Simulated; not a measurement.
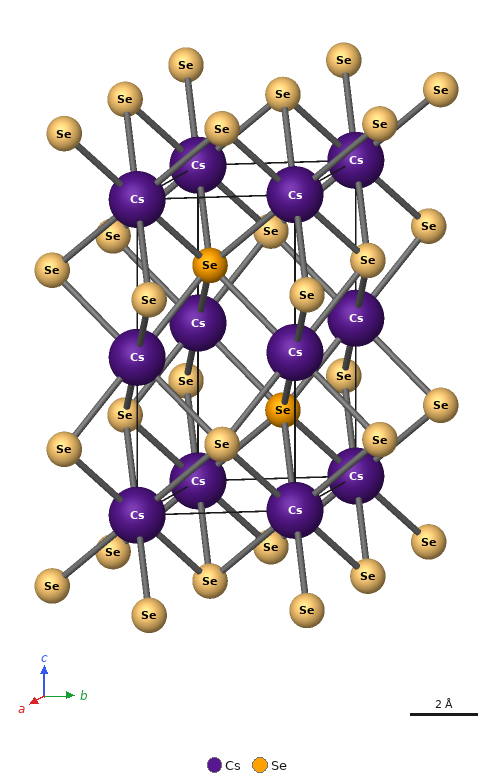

*The structure as given in the input (ball-and-stick view of the cell of the calculation, seen slightly off an axis; neighbours outside the cell are drawn fainter).*

Near neighbours in the crystal (not all of them lie inside the picture): Cs has 6 Se at 3.68 Å; Se has 6 Cs at 3.68 Å.

# CsSe: single-point calculation

System: CsSe (4 atoms in the cell).
Method: DFT, PBE, plane waves, PAW.

The structure was built on a prototype by a generator; it need not be a known phase.

**Input file**
```yaml
crystal:
  lattice:
    - [4.7785742077, 0.0, 0.0]
    - [-2.3892871039, 4.1383666578, 0.0]
    - [0.0, 0.0, 9.7450606927]
  atoms:
    - { symbol: Cs, position: [0.0, 0.0, 0.0] }
    - { symbol: Cs, position: [0.0, 0.0, 0.5] }
    - { symbol: Se, position: [0.6666666667, 0.3333333333, 0.75] }
    - { symbol: Se, position: [0.3333333333, 0.6666666667, 0.25] }
basis:
  ecutwfc: 420
kpoints:
  mp-grid: { grid: [12, 12, 6] }
hamiltonian:
  xc: pbe
scf:
  occupations: { method: gaussian, width: 0.1 }
  max_iter: 100
output:
  forces: true
  eigenvalues: true
  stress: true
```

Run as:
```bash
dft run input.yaml --threads 1 --pin off --max-ram 2560MiB --backend cpu --events-out ev --progress --plain --runs-dir out
```

**The program's output**
```
Error: YAML parse error: error: line 14 column 3: unknown field `mp-grid`, expected one of mp_grid, list, band_path, initial_grid, further_shifts
  --> <input>:14:3
   |
12 |   ecutwfc: 420
13 | kpoints:
14 |   mp-grid: { grid: [12, 12, 6] }
   |   ^ unknown field `mp-grid`, expected one of mp_grid, list, band_path, initial_grid, further_shifts
15 | hamiltonian:
16 |   xc: pbe
   |
```

**What the run reported**

```json
{"quantity": "outcome", "value": "refused by the program"}
{"quantity": "space group (tolerance 0.01 Å)", "value": "P6₃/mmc (194)"}
{"quantity": "hardware", "value": "1 thread of Arm Neoverse V1, 24 GiB of memory available, shared host"}
```

This input holds a deliberate fault: a misspelt key (`kpoints.mp_grid`). The program refused the input: “YAML parse error: error: line 14 column 3: unknown field `mp-grid`, expected one of mp_grid, list, band_path, initial_grid, further_shifts --> <input>:14:3 | 12 | ecutwfc: 420 13 | kpoints: 14 | mp-grid: { grid: [12, 12, 6] } | ^ unknown field `mp-grid`, expected one of mp_grid, list, band_path, initial_grid, …”

Timing: the run behind this (4 atoms in its input) lasted 0.03 s of wall time on one thread of Arm Neoverse V1. The machine was shared, so the time is rough. The program was a development build.
